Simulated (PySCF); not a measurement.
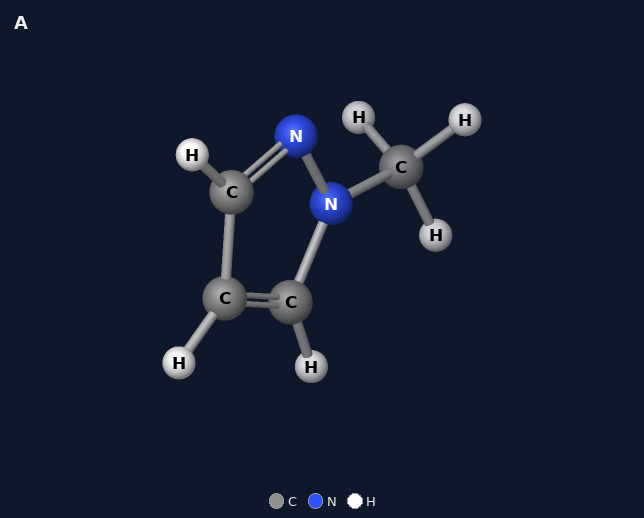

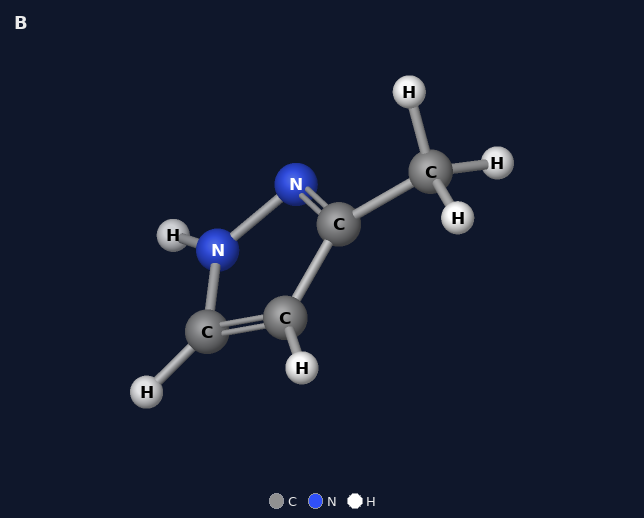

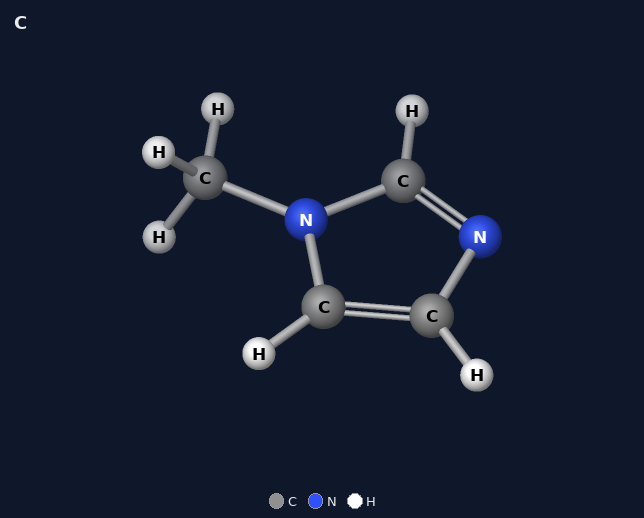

3 stationary structures of one formula. Geometries: PBE0-D3(BJ)/def2-SVP. Electronic energies: PBE0-D3(BJ)/def2-SVP (PySCF 2.14.0), without zero-point energy. No frequency run is at hand to confirm each as a minimum.

**How are they related?**

They are constitutional isomers of C4H6N2: A `Cn1cccn1`, B `Cc1cc[nH]n1`, C `Cn1ccnc1`.

**Which is lowest in energy, and by how much?**

C is lowest; B lies 0.158 eV above it, A lies 0.389 eV above it.

Time and hardware: 3 timed runs behind this (PBE0-D3(BJ)/def2-SVP geometry optimisation; inputs of 12 atoms) took 31 to 65 s of wall time each, on one thread (processor not recorded).
